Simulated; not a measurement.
**C5H8 (spiropentane) at revPBE/cc-pVDZ**

What is the vertical ionisation energy of C5H8 (spiropentane) at revPBE/cc-pVDZ? 

The results are computed with an electronic-structure code.

24 further runs of the same task are left out: 24 set aside as unsound or not needed. Runs told in other sessions of the task aren't counted.

**1. The molecule**

C5H8 has 13 atoms, charge 0, and is taken as a singlet. As SMILES, `C1CC12CC2`. Geometry: relaxed at PBE0-D4/def2-TZVP.

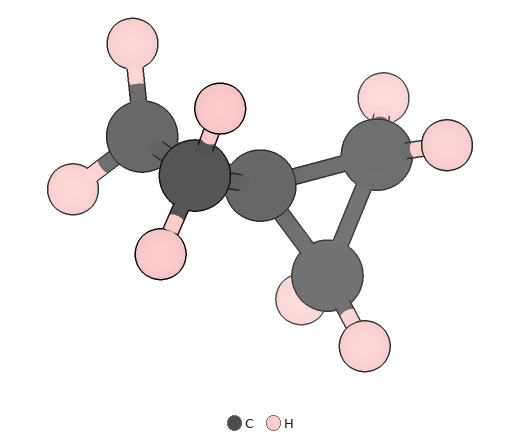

The structure, seen from a chosen angle (carbon dark grey, hydrogen pink).

**2. A single-point energy at revPBE/cc-pVDZ**

input.yaml reads:

```yaml
crystal:
  periodic: [false, false, false]
  atoms:
    - {symbol: C, position_ang: [-0.628060, 0.286420, 1.300910]}
    - {symbol: C, position_ang: [-1.017930, -0.940960, 0.497180]}
    - {symbol: C, position_ang: [0.000000, 0.000020, 0.000010]}
    - {symbol: C, position_ang: [1.364390, -0.073670, -0.549380]}
    - {symbol: C, position_ang: [0.281610, 0.728210, -1.248690]}
    - {symbol: H, position_ang: [-0.044530, 0.131660, 2.201560]}
    - {symbol: H, position_ang: [-1.346770, 1.096080, 1.360470]}
    - {symbol: H, position_ang: [-1.994280, -0.942410, 0.025600]}
    - {symbol: H, position_ang: [-0.692030, -1.906820, 0.866690]}
    - {symbol: H, position_ang: [1.684080, -0.998620, -1.016190]}
    - {symbol: H, position_ang: [2.153040, 0.477550, -0.049550]}
    - {symbol: H, position_ang: [-0.114270, 0.333180, -2.177600]}
    - {symbol: H, position_ang: [0.354750, 1.809360, -1.211000]}
basis:
  gaussian: {orbitals: cc-pVDZ}
magnetization: {spin_polarized: false, initial_magnetization: 0}
hamiltonian: {xc: {name: revPBE}}
accuracy: high
output: {orbitals: {seedname: orbitals}}
```

Started as:

```console
$ dft run input.yaml --threads 1 --pin off --max-ram 3480MiB --events-out events.jsonl --progress --plain --runs-dir runs
```

What it wrote:

```text
Warning: RAYON_NUM_THREADS=1 ignored (pool sized by the plan → 1); use --threads N
Functional definition: revPBE
  name "revPBE"
  parameter kappa = 1.245
  parameter beta = 0.06672455060314922
  exchange = pbe_x(kappa = kappa, mu = beta*pi^2/3)
  correlation = pbe_c(beta = beta)
2686 factors; integrals over basis functions are off by at most 3.4e-9 eV
mean field evaluation 1: about -5301.0852 eV, gradient 6.4e1 eV
mean field evaluation 2: about -5286.7814 eV, gradient 9.8e1 eV
mean field evaluation 4: about -5312.2552 eV, gradient 5.7e0 eV
mean field evaluation 8: about -5312.3193 eV, gradient 6.4e-2 eV
mean field evaluation 16: about -5312.3193 eV, gradient 5.0e-6 eV
mean field -5312.31929657 eV, -195.2241333295 hartree, gradient 1.7e-8 eV, S^2 0.000000; 0 other end points of the search recorded, 0 dependent functions left out
reference -5312.31930123 eV, -195.2241335008 hartree; 19, 19 occupied and 91, 91 virtual orbitals, 2686 factors
Total energy: -5312.31930123 eV, -195.2241335008 hartree
```

It took 8.7 s on 1 thread of Arm Neoverse V2, shared host; peak memory 0.35 GiB.

**3. The doublet cation at the same level**

in.yaml reads:

```yaml
crystal:
  periodic: [false, false, false]
  atoms:
    - {symbol: C, position_ang: [-0.628060, 0.286420, 1.300910]}
    - {symbol: C, position_ang: [-1.017930, -0.940960, 0.497180]}
    - {symbol: C, position_ang: [0.000000, 0.000020, 0.000010]}
    - {symbol: C, position_ang: [1.364390, -0.073670, -0.549380]}
    - {symbol: C, position_ang: [0.281610, 0.728210, -1.248690]}
    - {symbol: H, position_ang: [-0.044530, 0.131660, 2.201560]}
    - {symbol: H, position_ang: [-1.346770, 1.096080, 1.360470]}
    - {symbol: H, position_ang: [-1.994280, -0.942410, 0.025600]}
    - {symbol: H, position_ang: [-0.692030, -1.906820, 0.866690]}
    - {symbol: H, position_ang: [1.684080, -0.998620, -1.016190]}
    - {symbol: H, position_ang: [2.153040, 0.477550, -0.049550]}
    - {symbol: H, position_ang: [-0.114270, 0.333180, -2.177600]}
    - {symbol: H, position_ang: [0.354750, 1.809360, -1.211000]}
basis:
  gaussian:
    orbitals: cc-pVDZ
accuracy: high
output: {orbitals: {seedname: orbitals}}
hamiltonian:
  xc: {name: revPBE}
total_charge: 1
magnetization:
  spin_polarized: true
  initial_magnetization: 1
```

Started as:

```console
$ dft run in.yaml --threads 1 --pin off --max-ram 3480MiB --events-out events.jsonl --progress --plain --runs-dir runs
```

What it wrote, shortened:

```text
Warning: RAYON_NUM_THREADS=1 ignored (pool sized by the plan → 1); use --threads N
[... 6 set-up lines as earlier in the session ...]
2685 factors; integrals over basis functions are off by at most 3.4e-9 eV
mean field evaluation 1: about -5288.6848 eV, gradient 5.1e1 eV
mean field evaluation 2: about -5270.5271 eV, gradient 7.8e1 eV
mean field evaluation 4: about -5302.0179 eV, gradient 1.2e1 eV
mean field evaluation 8: about -5302.8429 eV, gradient 1.4e-1 eV
mean field evaluation 16: about -5302.8431 eV, gradient 7.6e-5 eV
mean field evaluation 32: about -5302.4261 eV, gradient 6.1e0 eV
mean field -5302.84307816 eV, -194.8758887261 hartree, gradient 5.1e-8 eV, S^2 0.752972; 4 other end points of the search recorded, 0 dependent functions left out
reference -5302.84308242 eV, -194.8758888829 hartree; 19, 18 occupied and 91, 92 virtual orbitals, 2685 factors
Total energy: -5302.84308242 eV, -194.8758888829 hartree
```

Run time: 21 s. Hardware: 1 thread of Arm Neoverse V2, shared host; peak memory 0.45 GiB.

**4. Outcome**

At revPBE/cc-pVDZ:

| quantity | value |
| --- | --- |
| singlet C5H8: total energy | -195.22413 Eh |
| singlet C5H8: HOMO energy | -6.34 eV |
| singlet C5H8: LUMO energy | 1.58 eV |
| singlet C5H8: HOMO–LUMO gap | 7.93 eV |
| doublet cation: total energy | -194.87589 Eh |
| doublet cation: HOMO energy (highest over α and β) | -13.06 eV |
| doublet cation: LUMO energy (lowest over α and β) | -12.61 eV |
| doublet cation: ⟨S²⟩ | 0.753 |
| vertical ionisation energy (to the doublet cation) | 9.476 eV |

**Reading.** Removing an electron at fixed nuclei costs 9.48 eV (914 kJ/mol). −ε(HOMO) before ionisation, 6.34 eV, is 3.13 eV below this ionisation energy.
